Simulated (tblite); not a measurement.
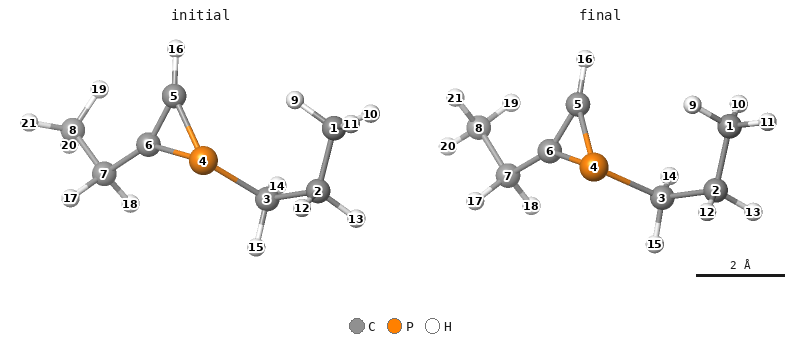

The structure of C7H13P before (left) and after (right) a relaxation, at one scale.

A ball-and-stick model, seen at a tilt.

Theory: GFN2-xTB geometry optimisation, gas phase (tblite). 

> Describe what moved and what it gained.

The atom that moves furthest after the best rigid fit is H21 (0.85 Å). Largest moves by element: H 0.85 Å, P 0.33 Å, C 0.21 Å. Some distances before and after: C3–P4 1.839 → 1.889 Å, C1–H11 1.135 → 1.088 Å, C6–C7 1.516 → 1.472 Å, C3–H15 1.135 → 1.095 Å. Bond angles that change, for instance: C3–P4–C5 120.1° → 101.7°, C3–P4–C6 112.0° → 100.7°, H9–C1–H10 113.2° → 108.4°. Among other motions, torsion angles change about C7–C8 by about 40°, C1–C2 by about 30°. Over 114 geometry steps the energy falls by 19.3 kcal/mol.
